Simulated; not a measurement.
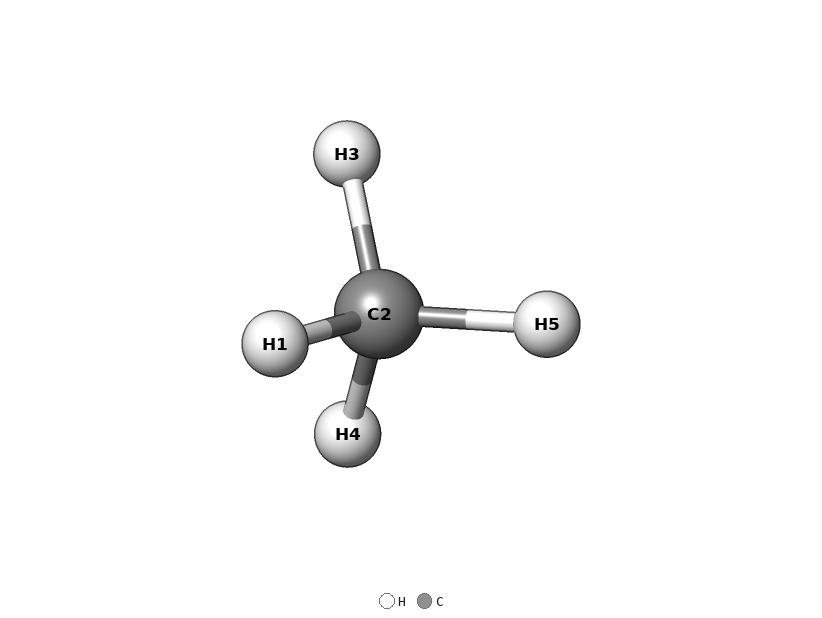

Sticks follow a distance rule. Harmonic vibrations computed with RKS PBE0-D4/def2-TZVP at a stationary point of the same level.

Question: How many imaginary frequencies does it have?

Answer: A minimum: no imaginary frequency, and the lowest mode lies at 1326 cm⁻¹.

Question: List the wavenumbers.

Answer: 9 modes: 1326, 1326, 1326, 1551, 1551, 3047, 3168, 3168, 3168 cm⁻¹.

Time and hardware: a run of the PBE0-D4/def2-TZVP vibrational analysis behind this (5 atoms in its input) needed 1.3 s of wall time on 4 threads of Arm Neoverse V2. The host was shared with other jobs. The program was a development build.
